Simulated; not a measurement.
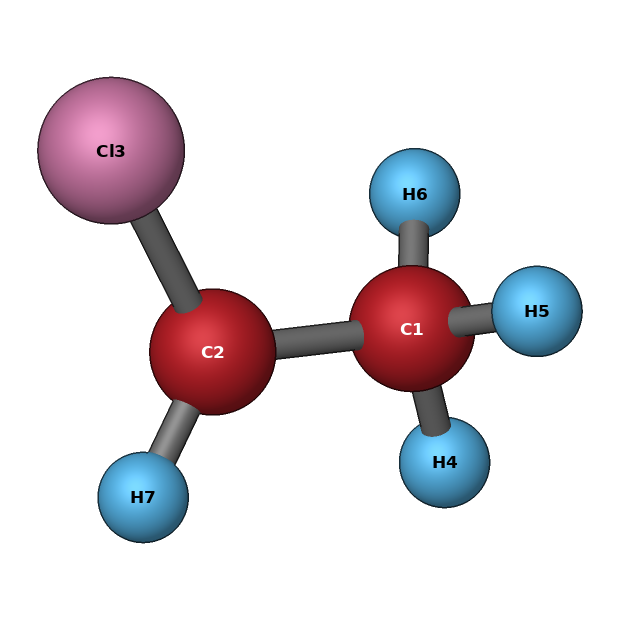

The questions are on Mulliken charges. The species is neutral and a spin doublet. Computed geometry: PBE0-D4/def2-TZVP optimisation. No frequency run is at hand to confirm it as a minimum. Properties computed with UKS PBE0-D4/def2-TZVP.

Which atom carries the highest charge (most positive or least negative)?

Answer. H7 (0.15 e).

And the lowest?

Answer. C1 (−0.34 e).

Give the Mulliken charges atom by atom.

```tsv
atom	value (e)
C1	−0.34
C2	−0.13
Cl3	−0.08
H4	0.13
H5	0.13
H6	0.14
H7	0.15
```

Mulliken values depend strongly on the basis set and can even reverse the polarity of a bond.

Time and hardware: the PBE0-D4/def2-TZVP relaxation behind this (7 atoms in its input) took 21 s of wall time on 2 threads of Arm Neoverse V1. The host was shared, so the time is rough. The program was a development build.
